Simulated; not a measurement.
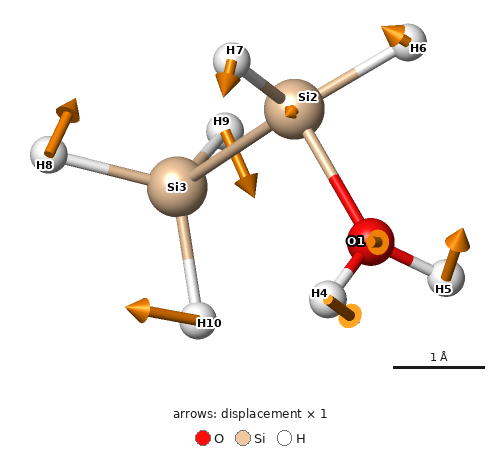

A relaxation of Si2H7O (charge +1). The starting structure is drawn; orange arrows show the displacements, at their true length. The two geometries are superimposed by the best rigid fit.

Style: ball-and-stick. Shown from a free direction.

Theory: RKS PBE0-D4/def2-TZVP.

Input file:
```yaml
crystal:
  periodic: [false, false, false]
  atoms:
    - {symbol: O, position_ang: [-1.695872, 0.855904, -1.148238]}
    - {symbol: Si, position_ang: [0.091109, 0.802471, -0.487411]}
    - {symbol: Si, position_ang: [0.236088, -0.997508, 1.053091]}
    - {symbol: H, position_ang: [-2.056945, 0.202820, -1.787561]}
    - {symbol: H, position_ang: [-2.430915, 1.296952, -0.667821]}
    - {symbol: H, position_ang: [0.102608, 2.204753, 0.033206]}
    - {symbol: H, position_ang: [0.763384, 0.676596, -1.817565]}
    - {symbol: H, position_ang: [1.243245, -1.958179, 0.502293]}
    - {symbol: H, position_ang: [0.628076, -0.405738, 2.371100]}
    - {symbol: H, position_ang: [-1.146886, -1.583290, 1.085004]}
basis:
  gaussian: {orbitals: def2-TZVP}
total_charge: 1
hamiltonian: {xc: pbe0, dispersion: d4}
relax: {f_tol: 0.005, max_steps: 200}
```

Launched with:
```bash
dft run in.yaml --threads 2 --pin off --events-out ev --progress --plain --max-ram 4352MiB
```

Describe the change and its energy.

The energy falls by 2.07 kcal/mol in 36 accepted moves (43 points after the start). Largest force component: 0.56 eV/Å at the start, 0.0031 eV/Å at the end. The line search rejected the trial steps at points 7, 9, 13, 14, 21, 24, 29 of the run, counted from 0. H10 moves most after the best rigid fit: 0.94 Å. Largest moves by element: H 0.94 Å, O 0.40 Å, Si 0.15 Å. Near-neighbour distances that change, for instance: O1–Si2 1.906 → 1.860 Å, Si2–Si3 2.374 → 2.349 Å, Si2–H6 1.496 → 1.477 Å, O1–H4 0.983 → 0.969 Å. Among the angles between lasting bonds that change: O1–Si2–H7 96.6° → 100.9°, O1–Si2–Si3 107.7° → 105.0°, Si2–O1–H5 123.0° → 120.5°. Among other motions, groups turn about Si2–Si3 by about 50°.

Run time: the PBE0-D4/def2-TZVP run behind this (10 atoms in its input) needed 1.9 min (wall time) on 2 threads of Arm Neoverse V1. The host was shared, so the time is rough. The program was a development build.
